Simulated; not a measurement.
# PdAuC4N4: a trial structure relaxed, part 3 of 4

The task: take a trial cell of PdAuC4N4 to zero force and stress.

DFT PBE, scalar-relativistic, plane waves, PAW.

**5. Relaxation on the finer mesh**

The end of the coarse run is made exact in the group found at a tolerance of 0.06 Å and reduced to its primitive cell.

input.yaml reads:

```yaml
crystal:
  lattice:
    - [6.1444387764, 0.0, 0.0]
    - [0.0, 6.1444387764, 0.0]
    - [0.0, 0.0, 6.1444387764]
  atoms:
    - { symbol: Pd, position: [0.5, 0.5, 0.5], spin: 1.18 }
    - { symbol: C, position: [0.195853784, 0.195853784, 0.195853784] }
    - { symbol: C, position: [0.195853784, 0.804146216, 0.804146216] }
    - { symbol: C, position: [0.804146216, 0.195853784, 0.804146216] }
    - { symbol: C, position: [0.804146216, 0.804146216, 0.195853784] }
    - { symbol: Au, position: [0.0, 0.0, 0.0], spin: 0.21 }
    - { symbol: "N", position: [0.3062159438, 0.3062159438, 0.3062159438] }
    - { symbol: "N", position: [0.3062159438, 0.6937840562, 0.6937840562] }
    - { symbol: "N", position: [0.6937840562, 0.3062159438, 0.6937840562] }
    - { symbol: "N", position: [0.6937840562, 0.6937840562, 0.3062159438] }
basis:
  ecutwfc: 420
kpoints:
  mp_grid: { grid: [6, 6, 6] }
hamiltonian:
  xc: pbe
scf:
  occupations: { method: gaussian, width: 0.1 }
output:
  forces: true
  stress: true
  eigenvalues: true
  populations: true
  write_density: true
  write_potential: true
  elf: true
  volumetric_format: npy
magnetization:
  spin_polarized: true
relax:
  adjacent_minimum: "off"
  f_tol: 0.01
  max_steps: 80
  cell: { stress_tol: 0.05 }
```

Command:

```sh
dft run input.yaml --threads 1 --pin off --max-ram 2560MiB --backend cpu --events-out ev --progress --plain --runs-dir out
```

Standard output:

```text
Warning: RAYON_NUM_THREADS=1 ignored (pool sized by the plan → 1); use --threads N
Engine: dft, x86_64-unknown-linux-gnu
Pseudopotentials: kind: paw
Pseudopotential: Pd, paw, valence charge 18, recommended cutoff 420 eV (normal), Pd.paw
Pseudopotential: C, paw, valence charge 4, recommended cutoff 420 eV (normal), C.paw
Pseudopotential: Au, paw, valence charge 19, recommended cutoff 420 eV (normal), Au.paw
Pseudopotential: N, paw, valence charge 5, recommended cutoff 420 eV (normal), N.paw
Functional definition: PBE
  parameter kappa = 0.804
  parameter beta = 0.06672455060314922
  exchange = pbe_x(kappa = kappa, mu = beta*pi^2/3)
  correlation = pbe_c(beta = beta)
Crystal: 10 atoms, lattice volume = 231.978 Å³
Basis set: ecut = 420 eV, 4553 PW (Γ), exchange–correlation on 90×90×90 points (8 copies of the dense FFT grid, shifted against one another)
Bands: 48, of which v1, the nominal top of the filled ones, is band 37 counted from 1 (36 counted from 0)
Symmetry: 24 space group operations
Space group: P-43m (ITA 215), of the structure as read, at distance tolerance 6.1e-5 Å
Magnetic group: BNS 215.70 (UNI 1572), of the structure as read, at distance tolerance 6.1e-5 Å
k-points: 20 of 216 (time reversal used)
Non-local potential: Pd, projectors of the file, l = 0: 2, l = 1: 2, l = 2: 2, l = 3: 1
Non-local potential: C, projectors of the file, l = 0: 2, l = 1: 2, l = 2: 1
Non-local potential: Au, projectors of the file, l = 0: 3, l = 1: 2, l = 2: 2, l = 3: 1
Non-local potential: N, projectors of the file, l = 0: 2, l = 1: 2, l = 2: 1
PAW form: soft (Blöchl's): semilocal exchange-correlation on the pseudo side does not see the compensation charge
PAW one-centre angular grid: Pd, 590 points (default); XC on 64 Gauss nodes
PAW one-centre angular grid: C, 110 points (default); XC on 64 Gauss nodes
PAW one-centre angular grid: Au, 590 points (default); XC on 64 Gauss nodes
PAW one-centre angular grid: N, 110 points (default); XC on 64 Gauss nodes
Initial density: superposition of atomic densities (chi_scale 0.1, normalization cell, long waves kept (reshape's long-wave potential 0.21 eV rms))
Starting moments: Σ|m| = 1.39 μB on 2 of 10 sites
Initial wavefunctions: pseudopotential atomic-orbital guess
Functional: x = pbe(κ = 0.804, μ = 0.2195149727645171), c = pbe(β = 0.06672455060314922)
SCF iter   1: F=—  HF=-22668.302948 eV  |F-HF|=—  |Δ(HF+E_count)|=         —  Δρ=8.21e-2 (↑7.82e-2 ↓8.21e-2)  dr2=1.12e2  dr2_m=4.48e-1  M=1.285 μB ∫|m|=1.325 μB  β_m=0.30  ethr=3.10e-3  ⟨swp⟩=6.1  Hψ=7759  notcnv=0
preconditioner: auto → none  [metal: Δε(μ)=0.003 eV  Ē_g=10.884 eV  σ=0.100 eV  W_gap=0.02  n_scr=32 (ndim 8)  ℏωp=18.4 eV  f_vac=0.323  D(μ)=16.58/eV (n_scr^D=178)  sad-step TF]
SCF iter   2: F=—  HF=-22656.770432 eV  |F-HF|=—  |Δ(HF+E_count)|=    1.15e1  Δρ=6.10e-2 (↑3.24e-2 ↓6.10e-2)  dr2=2.35e1  dr2_m=1.22e0  M=2.956 μB ∫|m|=2.956 μB  β_m=0.30  ethr=3.10e-3  ⟨swp⟩=4.0  Hψ=4859  notcnv=0  defer=67
preconditioner: auto → Resta (q_TF=auto, 2.250 Å⁻¹)  ε∞=3.9  [insulator: Δε(μ)=0.184 eV  Ē_g=10.790 eV  σ=0.100 eV  W_gap=0.80  n_scr=32 (ndim 8)  ℏωp=18.4 eV  f_vac=0.331  D(μ)=1.46/eV (n_scr^D=6)  ε∞_Penn≈3.9]
spin=Collinear: Resta preconditioning applied to the charge; magnetization (m = ρ↑ − ρ↓) channel mixes plain (no charge-response kernel on spin).
SCF iter   3: F=—  HF=-22654.705843 eV  |F-HF|=—  |Δ(HF+E_count)|=    2.06e0  Δρ=4.86e-2 (↑2.16e-2 ↓4.86e-2)  dr2=2.11e1  dr2_m=7.55e-1  M=1.242 μB ∫|m|=1.247 μB  β_m=0.30  ethr=3.10e-3  ⟨swp⟩=3.0  Hψ=4234  notcnv=0  defer=65
SCF iter   4: F=—  HF=-22653.229077 eV  |F-HF|=—  |Δ(HF+E_count)|=    1.48e0  Δρ=1.61e-2 (↑1.30e-2 ↓1.61e-2)  dr2=1.10e0  dr2_m=8.24e-2  M=2.110 μB ∫|m|=2.110 μB  β_m=0.30  ethr=3.10e-3  ⟨swp⟩=3.1  Hψ=3289  notcnv=0  defer=66
SCF iter   5: F=—  HF=-22652.988528 eV  |F-HF|=—  |Δ(HF+E_count)|=   2.41e-1  Δρ=6.67e-3 (↑4.38e-3 ↓6.67e-3)  dr2=2.94e-1  dr2_m=2.60e-2  M=1.871 μB ∫|m|=1.871 μB  β_m=0.30  ethr=1.51e-3  ⟨swp⟩=2.2  Hψ=3422  notcnv=0  defer=66
SCF iter   6: F=—  HF=-22652.974785 eV  |F-HF|=—  |Δ(HF+E_count)|=   1.37e-2  Δρ=5.79e-3 (↑3.15e-3 ↓5.79e-3)  dr2=4.97e-2  dr2_m=3.38e-2  M=2.144 μB ∫|m|=2.144 μB  β_m=0.30  ethr=4.02e-4  ⟨swp⟩=1.2  Hψ=2121  notcnv=0  defer=64
SCF iter   7: F=—  HF=-22652.985395 eV  |F-HF|=—  |Δ(HF+E_count)|=   1.06e-2  Δρ=3.11e-3 (↑3.11e-3 ↓2.69e-3)  dr2=4.94e-2  dr2_m=1.11e-2  M=2.101 μB ∫|m|=2.101 μB  β_m=0.30  ethr=6.81e-5  ⟨swp⟩=2.8  Hψ=3338  notcnv=0  defer=64
SCF iter   8: F=—  HF=-22652.993680 eV  |F-HF|=—  |Δ(HF+E_count)|=   8.28e-3  Δρ=6.48e-3 (↑3.50e-3 ↓6.48e-3)  dr2=1.04e-1  dr2_m=4.74e-2  M=2.390 μB ∫|m|=2.390 μB  β_m=0.30  ethr=6.76e-5  ⟨swp⟩=2.0  Hψ=2826  notcnv=0  defer=64
SCF iter   9: F=—  HF=-22652.997167 eV  |F-HF|=—  |Δ(HF+E_count)|=   3.49e-3  Δρ=2.44e-3 (↑2.44e-3 ↓1.88e-3)  dr2=5.19e-3  dr2_m=9.38e-3  M=2.327 μB ∫|m|=2.327 μB  β_m=1.00  ethr=6.76e-5  ⟨swp⟩=1.3  Hψ=1989  notcnv=0  defer=64
SCF iter  10: F=—  HF=-22653.004888 eV  |F-HF|=—  |Δ(HF+E_count)|=   7.72e-3  Δρ=3.21e-3 (↑1.76e-3 ↓3.21e-3)  dr2=2.26e-2  dr2_m=1.22e-2  M=2.552 μB ∫|m|=2.553 μB  β_m=1.00  ethr=7.11e-6  ⟨swp⟩=2.0  Hψ=3399  notcnv=0  defer=64
SCF iter  11: F=—  HF=-22653.006216 eV  |F-HF|=—  |Δ(HF+E_count)|=   1.33e-3  Δρ=1.54e-3 (↑8.22e-4 ↓1.54e-3)  dr2=1.74e-2  dr2_m=1.71e-3  M=2.655 μB ∫|m|=2.656 μB  β_m=1.00  ethr=7.11e-6  ⟨swp⟩=2.2  Hψ=3038  notcnv=0  defer=64
SCF iter  12: F=—  HF=-22653.022494 eV  |F-HF|=—  |Δ(HF+E_count)|=   1.63e-2  Δρ=8.01e-3 (↑1.40e-3 ↓8.01e-3)  dr2=3.76e-1  dr2_m=3.44e-2  M=2.443 μB ∫|m|=2.445 μB  β_m=0.30  ethr=7.11e-6  ⟨swp⟩=2.0  Hψ=3183  notcnv=0  defer=64
SCF iter  13: F=—  HF=-22653.008566 eV  |F-HF|=—  |Δ(HF+E_count)|=   1.39e-2  Δρ=1.43e-3 (↑6.03e-4 ↓1.43e-3)  dr2=6.15e-3  dr2_m=2.01e-3  M=2.659 μB ∫|m|=2.660 μB  β_m=0.30  ethr=7.11e-6  ⟨swp⟩=2.0  Hψ=3334  notcnv=0  defer=63
SCF iter  14: F=—  HF=-22653.009716 eV  |F-HF|=—  |Δ(HF+E_count)|=   1.15e-3  Δρ=5.06e-4 (↑4.21e-4 ↓5.06e-4)  dr2=8.95e-5  dr2_m=4.53e-4  M=2.653 μB ∫|m|=2.654 μB  β_m=1.00  ethr=7.11e-6  ⟨swp⟩=1.0  Hψ=2025  notcnv=0  defer=63
SCF iter  15: F=—  HF=-22653.010216 eV  |F-HF|=—  |Δ(HF+E_count)|=   5.00e-4  Δρ=7.67e-4 (↑2.66e-4 ↓7.67e-4)  dr2=2.95e-3  dr2_m=4.31e-4  M=2.690 μB ∫|m|=2.691 μB  β_m=1.00  ethr=1.23e-7  ⟨swp⟩=2.0  Hψ=2955  notcnv=0  defer=63
SCF iter  16: F=—  HF=-22653.010343 eV  |F-HF|=—  |Δ(HF+E_count)|=   1.26e-4  Δρ=1.99e-4 (↑1.99e-4 ↓7.38e-5)  dr2=1.10e-4  dr2_m=3.77e-5  M=2.693 μB ∫|m|=2.695 μB  β_m=0.30  ethr=1.23e-7  ⟨swp⟩=2.1  Hψ=3205  notcnv=0  defer=63
Mixer restart at iter 16: flushing history
spin-set hold released at iteration 16 (site moments' squared step at or under half its running peak, from the soft ceiling on): the magnetisation degrees of freedom join the quasi-Newton model from the next iteration; the mixer history was flushed
SCF iter  17: F=—  HF=-22653.010782 eV  |F-HF|=—  |Δ(HF+E_count)|=   4.40e-4  Δρ=3.11e-4 (↑1.07e-4 ↓3.11e-4)  dr2=2.44e-4  dr2_m=8.99e-5  M=2.689 μB ∫|m|=2.691 μB  β_m=0.42  ethr=1.23e-7  ⟨swp⟩=2.5  Hψ=2904  notcnv=0  defer=63
SCF iter  18: F=—  HF=-22653.011139 eV  |F-HF|=—  |Δ(HF+E_count)|=   3.56e-4  Δρ=5.40e-4 (↑1.84e-4 ↓5.40e-4)  dr2=2.14e-3  dr2_m=1.44e-4  M=2.712 μB ∫|m|=2.713 μB  β_m=0.10  ethr=1.23e-7  ⟨swp⟩=2.0  Hψ=3202  notcnv=0  defer=63  recentre
SCF iter  19: F=—  HF=-22653.010997 eV  |F-HF|=—  |Δ(HF+E_count)|=   1.41e-4  Δρ=9.37e-5 (↑9.37e-5 ↓7.82e-5)  dr2=3.33e-6  dr2_m=1.55e-5  M=2.698 μB ∫|m|=2.700 μB  β_m=0.48  ethr=1.23e-7  ⟨swp⟩=2.2  Hψ=2835  notcnv=0  defer=63
SCF iter  20: F=—  HF=-22653.011207 eV  |F-HF|=—  |Δ(HF+E_count)|=   2.10e-4  Δρ=3.71e-5 (↑2.61e-5 ↓3.71e-5)  dr2=1.85e-6  dr2_m=1.95e-6  M=2.707 μB ∫|m|=2.709 μB  β_m=0.54  ethr=4.56e-9  ⟨swp⟩=3.0  Hψ=4280  notcnv=0  defer=63
SCF iter  21: F=—  HF=-22653.011217 eV  |F-HF|=—  |Δ(HF+E_count)|=   9.83e-6  Δρ=6.57e-6 (↑6.07e-6 ↓6.57e-6)  dr2=2.96e-7  dr2_m=2.36e-8  M=2.711 μB ∫|m|=2.713 μB  β_m=0.49  ethr=2.54e-9  ⟨swp⟩=2.5  Hψ=3325  notcnv=0  defer=63
SCF iter  22: F=—  HF=-22653.011217 eV  |F-HF|=—  |Δ(HF+E_count)|=   3.62e-8  Δρ=2.96e-6 (↑2.16e-6 ↓2.96e-6)  dr2=2.47e-8  dr2_m=8.48e-9  M=2.712 μB ∫|m|=2.713 μB  β_m=0.66  ethr=1.37e-10  ⟨swp⟩=16.1  Hψ=14021  notcnv=0
SCF iter  23: F=-22653.011217 eV  HF=-22653.011217 eV  |F-HF|=4.66e-9  |Δ(HF+E_count)|=   9.17e-9  Δρ=1.49e-6 (↑3.63e-7 ↓1.49e-6)  dr2=7.60e-9  dr2_m=1.29e-9  M=2.712 μB ∫|m|=2.713 μB  ethr=3.39e-11  ⟨swp⟩=8.0  Hψ=10901  notcnv=0
SCF 1 converged in 23 iterations: F = -22653.011217 eV  dr2 = 7.60e-9
relax step   1: F+E_penalty+E_count = -22653.01121721 eV  Δ(F+E_penalty+E_count) = +0.000e0 eV  max|allowed force component| = 1.336e-2 eV/Å  Δτ_max = 0.0000 Å  P = +0.015 GPa  Ω = 231.978 Å³  (23 SCF iters, dr2 threshold 1.00e-7 eV, accepted)
[... 15 lines left out ...]
relax step   2: F+E_penalty+E_count = -22653.01107046 eV  Δ(F+E_penalty+E_count) = +1.468e-4 eV  max|allowed force component| = 3.154e-3 eV/Å  Δτ_max = 0.0002 Å  P = +0.010 GPa  Ω = 232.084 Å³  energy of the carried Pulay correction = -1.726e-4 eV  (8 SCF iters, dr2 threshold 1.12e-8 eV, accepted)
[... 13 lines left out ...]
relax step   3: F+E_penalty+E_count = -22653.01112350 eV  Δ(F+E_penalty+E_count) = -5.305e-5 eV  max|allowed force component| = 3.162e-3 eV/Å  Δτ_max = 0.0000 Å  P = +0.011 GPa  Ω = 232.084 Å³  stress off target by 1.07e-2 GPa  SCF on the basis re-selected at this cell (its energy is not comparable with the rows above)  (9 SCF iters)
basis re-selected at this cell: Δ(F+E_penalty+E_count) = -5.305e-5 eV, ΔP = +0.001 GPa vs the last step (what re-selecting the basis moved, of the pressure what is left beyond the Pulay correction that the steps carried, after the strain that the cell walked since its last selection, with what the two solves' SCF thresholds leave and, on support functions, any second-order correction that the steps lacked; it is no measure of the basis error at this ecutwfc). This SCF's stress stands 1.07e-2 GPa from its target on what of the cell is left free (relax.cell.stress_tol is 5.00e-2 GPa) and its largest allowed force component is 3.16e-3 eV/Å (relax.f_tol is 1.00e-2 eV/Å): within both
SCF converged after 9 iterations
Magnetization: 2.7132 μB (37.8566 up, 35.1434 down)
Absolute magnetization: 2.7149 μB (∫|ρ↑−ρ↓|, with the PAW one-centre terms)
Spin contamination: 0.0141 ħ² per cell (⟨S²⟩ above its minimum at these occupations)
Per-site moments (μB) at R_I (Å): [(1.0949551676269038, 0.8508823106928822), (0.03275163643150205, 0.48443555461478105), (0.03275163643150196, 0.4844355546147805), (0.032751636431501974, 0.4844355546147805), (0.03275163643150198, 0.4844355546147805), (0.20888217962042302, 0.8600281938524867), (0.06388792485181001, 0.48443555461478105), (0.06388792485180986, 0.4844355546147805), (0.06388792485180995, 0.4844355546147805), (0.06388792485180982, 0.4844355546147805)]
Free energy (F): -22653.011124 eV
Harris-Foulkes:  -22653.011124 eV  (|F-HF|=1.46e-11)
Internal energy: -22652.984059 eV  (E = F + TS)
E sigma→0 (E₀):  -22652.997591 eV
Entropy (-TS):   -0.027064 eV (-2.706 meV/atom)
Fermi energy:    0.507587 eV
--- Per-component energies (eV) ---
  E_band       = -1301.260066
  E_kinetic    = 1954.125360
  E_local      = -10279.684265  (includes V_loc(G=0)·N_el)
  E_nonlocal   = 592.268619
  E_hartree    = 4110.876740
  E_xc         = -809.644153
  E_vxc        = -1003.058763  (∫ρ·V_xc dr)
  E_paw        = -14358.881851  (= ΣΔE_a)
  E_vpaw       = -786.666493  (= ΣTr[D̂ρ^β])
  E_aug_tail   = 0.001957  (compensation charges beyond the density's cutoff)
  E_ewald      = -3862.046467
  E_smearing   = -0.027064  (= −TS)
  E_closure    = -0.000000  (closes the sum)
  Σ components = -22653.011124   (vs F -22653.011124, Δ=0.00e0)
--- Forces (eV/Å), atoms counted from 1 ---
  atom   1  Pd     0.00000000     0.00000000    -0.00000000
  atom   2  C      0.00296415     0.00296415     0.00296415
  atom   3  C      0.00296415    -0.00296415    -0.00296415
  atom   4  C     -0.00296415     0.00296415    -0.00296415
  atom   5  C     -0.00296415    -0.00296415     0.00296415
  atom   6  Au    -0.00000000    -0.00000000     0.00000000
  atom   7  N     -0.00316230    -0.00316230    -0.00316230
  atom   8  N     -0.00316230     0.00316230     0.00316230
  atom   9  N      0.00316230    -0.00316230     0.00316230
  atom  10  N      0.00316230     0.00316230    -0.00316230
  max |Σ_I F_I| component: 4.86e-17 eV/Å
--- Stress (GPa, compression-positive) ---
        0.010674      -0.000000       0.000000
       -0.000000       0.010674       0.000000
        0.000000       0.000000       0.010674
  P = ⅓ Tr σ = 0.0107 GPa (0.107 kbar)
--- Band table (eV; the first three rows and the last of 40) ---
  k-point 0 ↑: bands = ["-104.7391", "-84.7829", "-56.1585", "-56.1585", "-56.1585", "-50.4913", "-50.4913", "-50.4913", "-16.5454", "-16.4632", "-16.4632", "-16.4632", "-7.2551", "-6.7695", "-6.7695", "-6.7695", "-5.2986", "-5.1395", "-5.1395", "-5.1395", "-3.9684", "-3.9684", "-2.8964", "-2.8964", "-2.8964", "-2.8236", "-2.8236", "-2.3976", "-2.3976", "-2.3976", "-0.9935", "-0.9935", "-0.4798", "-0.4798", "-0.4798", "-0.1362", "-0.1362", "-0.1362", "5.4957", "5.4957", "5.4957", "6.0805", "6.1500", "6.1500", "6.1954", "6.1954", "6.1954", "8.1405"]
[... 3 lines left out ...]
--- Relaxed structure (2 steps of the walk, 2 accepted, 1 SCFs on fresh bases) ---
  F+E_penalty+E_count = -22653.01112350 eV   max|allowed force component| = 3.162e-3 eV/Å   (the final SCF, on the basis selected at the relaxed cell)
  cell:  # Å, volume = 232.0840 Å³
    - [6.1453752156145285, -1.2839532962581572e-34, 1.2839532962581572e-34]
    - [-1.2839532962581572e-34, 6.1453752156145285, 3.0493890786131233e-34]
    - [1.2839532962581572e-34, 3.0493890786131233e-34, 6.1453752156145285]
  atoms:
    - { symbol: Pd, position: [0.5000000000000001, 0.5000000000000001, 0.5000000000000001] }
    - { symbol: C, position: [0.19587531320267076, 0.19587531320267076, 0.19587531320267076] }
    - { symbol: C, position: [0.19587531320267076, 0.8041246867973293, 0.8041246867973293] }
    - { symbol: C, position: [0.8041246867973293, 0.19587531320267076, 0.8041246867973293] }
    - { symbol: C, position: [0.8041246867973293, 0.8041246867973293, 0.19587531320267076] }
    - { symbol: Au, position: [8.358474015167386e-35, 3.13442775568777e-35, 1.102828724416759e-22] }
    - { symbol: N, position: [0.30620770307657214, 0.30620770307657214, 0.30620770307657214] }
    - { symbol: N, position: [0.30620770307657214, 0.693792296923428, 0.693792296923428] }
    - { symbol: N, position: [0.693792296923428, 0.30620770307657214, 0.693792296923428] }
    - { symbol: N, position: [0.693792296923428, 0.693792296923428, 0.30620770307657214] }
--- Löwdin populations: 10 sites ---
  site symbol       q [e]    m [muB]
     0     Pd     16.4621     1.2103
     1      C      4.1277     0.1069
     2      C      4.1277     0.1069
     3      C      4.1277     0.1069
     4      C      4.1277     0.1069
     5     Au     17.8538     0.2450
     6      N      5.3402     0.1747
     7      N      5.3402     0.1747
     8      N      5.3402     0.1747
     9      N      5.3402     0.1747
  spilling = 0.011132 (of n_electrons = 73.000000)
```

Wall time 2 min (1 thread of Intel Xeon Platinum 8488C (Sapphire Rapids), shared host); peak memory 0.72 GiB.

The steps of the relaxation:

| step | E - E(step 1) (eV/cell) | largest force component (eV/Å) | pressure (GPa) | volume (Å³) |
| --- | --- | --- | --- | --- |
| 1 | 0.0000 | 0.0134 | 0.01 | 231.98 |
| 2 | 0.0001 | 0.0032 | 0.01 | 232.08 |
| 3 | 0.0001 | 0.0032 | 0.01 | 232.08 |

Step 1 is the start. Step 3 repeats the geometry before it on a plane-wave basis chosen anew for that cell, so its energy need not be comparable with the rows above.

|  | before | after | change |
| --- | --- | --- | --- |
| a (Å) | 6.144 | 6.145 | 0.0 % |
| b (Å) | 6.144 | 6.145 | 0.0 % |
| c (Å) | 6.144 | 6.145 | 0.0 % |
| volume (Å³/atom) | 23.20 | 23.21 | 0.0 % |
| shortest distance (Å) | 1.175 | 1.174 | 0.0 % |
| space group (0.01 Å) | P-43m | P-43m | same |

Forces and stress were held to the start's 24 operations: a distortion of lower symmetry was not tested.

Site by site:

```csv
atom,moment in the atom's sphere (μB),Löwdin electrons
Pd1,1.09,16.46
C2,0.03,4.13
C3,0.03,4.13
C4,0.03,4.13
C5,0.03,4.13
Au6,0.21,17.85
N7,0.06,5.34
N8,0.06,5.34
N9,0.06,5.34
N10,0.06,5.34
```

The Löwdin counts miss 0.81 of the 73 electrons, which the atomic orbitals do not span, so they are no charges.

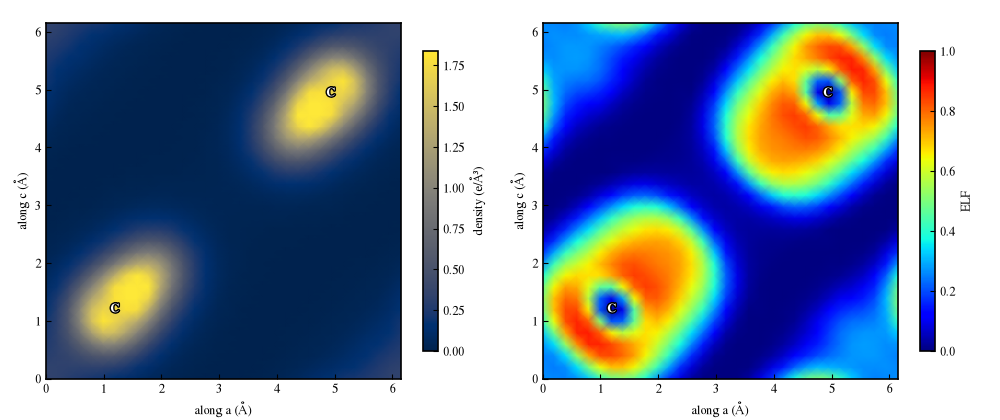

Density (left) and ELF (right) in a lattice plane of the grid's cell (edges 6.15 and 6.15 Å, at 0.196 of the third edge), which holds C. Only atoms in the plane are labelled; the density scale stops at 1.84 e/Å³. Both are smooth fields of the valence electrons: close to the nuclei they are not physical.

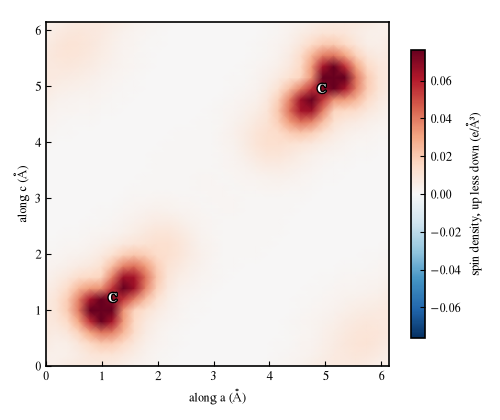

Spin density in a lattice plane of the grid's cell (edges 6.15 and 6.15 Å, at 0.196 of the third edge), which holds C.

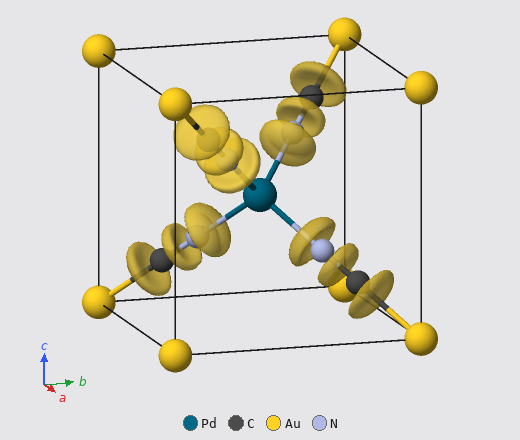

Surface of ELF = 0.81, drawn in one cell.

Maxima of ELF outside the ion cores: 0.90 in the shell around C, 0.6 Å from C; 0.87 in the shell around N, 0.7 Å from N; 0.85 between the atoms, 0.6 Å from C.

[end of part 3 of 4]
